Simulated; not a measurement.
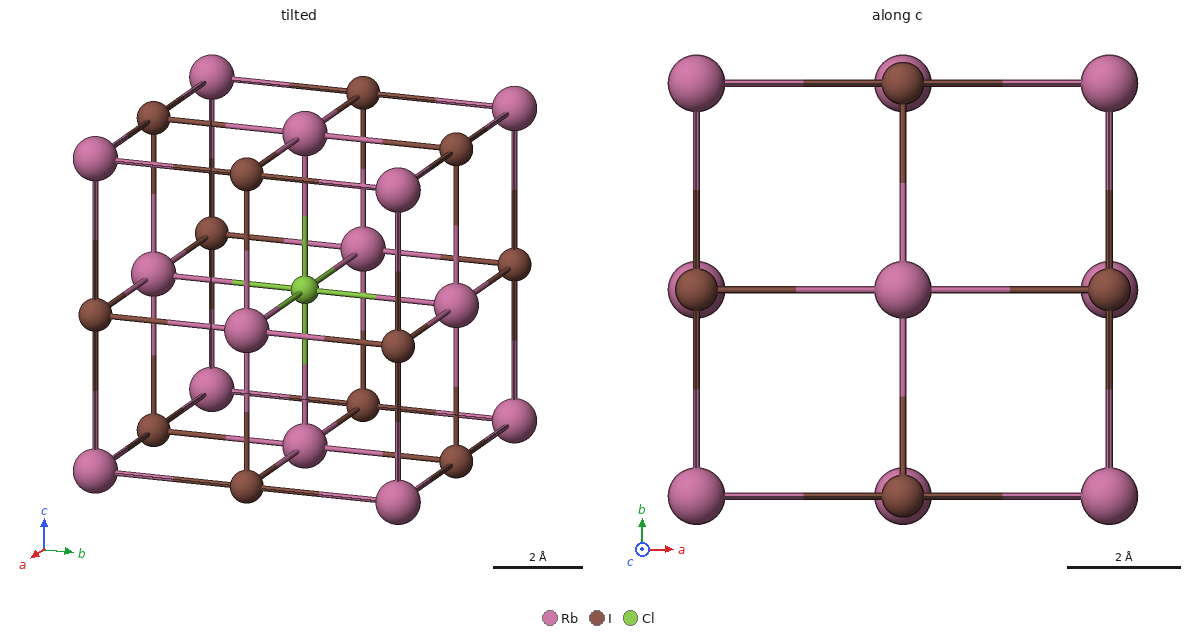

Shown here is a ball-and-stick view of the crystal, taken slightly off an axis and along the c axis. Lines trace the edges of the conventional unit cell. Cell: a = 7.32 Å, b = 7.32 Å, c = 7.32 Å, α = 90.00°, β = 90.00°, γ = 90.00°.

Provenance: a generated cell, made by putting these elements into a known structure type (the compound may or may not exist in this form). The atoms were relaxed in a fixed cell with DFT, PAW plane waves, r2SCAN.

> Notes on the structure:

The formula is Rb$_{4}$I$_{3}$Cl. Symmetry: Pm-3m (No. 221), primitive cubic lattice. There are 8 atoms in the cell: 4 Rb, 3 I, 1 Cl. Each I atom has six Rb in an octahedral arrangement at about 3.7 Å around it. Each Cl atom is coordinated by six Rb in an octahedral arrangement at about 3.7 Å. Rb takes two kinds of site: 1a with six I in an octahedral arrangement at about 3.7 Å; 3c with four I and two Cl in an octahedral arrangement (about 3.7 Å to I, 3.7 Å to Cl). The bonds build a three-dimensional framework.

Run with DFT, PAW plane waves, r2SCAN and these settings: an energy cutoff of 500 eV, k-points on a 4×4×4 grid, Fermi-Dirac smearing of 0.1 eV, no spin polarisation.

> Is it conducting or gapped at this level?

An insulator at this level, with a gap of 4.53 eV on the k-mesh.

> Give the Bader charge of each element.

Rb +0.84 e; I -0.83 e; Cl -0.90 e.

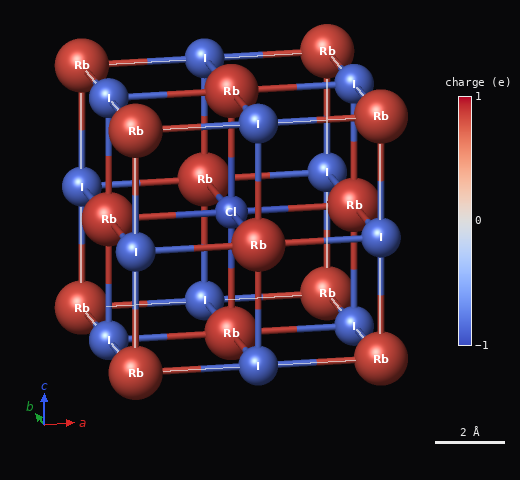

The atoms coloured by those charges. The run's cell of 8 atoms is drawn.

> Is the structure in equilibrium?

Nearly. All forces vanish to within 0.01 eV/Å. The pressure is -0.3 GPa, so the cell would contract.

Timing: the run behind this (8 atoms in its input) took 89 s of wall time on 2 threads of Arm Neoverse N1, with a peak memory of 1.5 GiB. Launch command: `dft run input.yaml --threads 2 --pin off --max-ram 2560MiB --backend cpu --events-out ev --progress --plain --runs-dir out`. The host was shared with other jobs. The program was a development build.
